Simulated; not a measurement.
# Layer-resolved density of states of 1T-BiTeBr monolayer

The density of states of 1T-BiTeBr monolayer, projected onto the atoms of each layer (LDA, 12 × 12 k-points in the plane). Symbols along the top name the layers, the dashed line is the valence edge. The brightest or darkest 1 % of values share one colour.

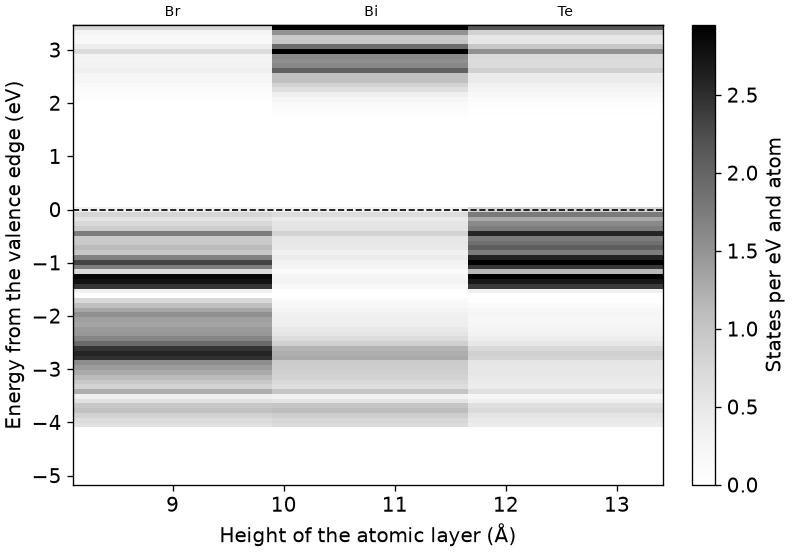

On this mesh of k-points the gap is 1.63 eV, and no layer has states in it. In the top 1 eV of the valence band the Te layer at 12.5 Å has the most states per atom (1.90 per eV), in the lowest 1 eV of the conduction band the Bi layer at 10.8 Å (0.55). Only some of the empty bands were computed, so the map stops below the last of them and may lack states near its top. Spin–orbit coupling is left out. Whether such a sheet can be made isn't tested here.

Run time: 9.1 s on 4 threads of Intel Xeon Platinum 8488C (Sapphire Rapids), shared host (SCF, bands and DOS, LDA, BiTeBr, 3 atoms, k-mesh 12×12×1, cutoff 420 eV).
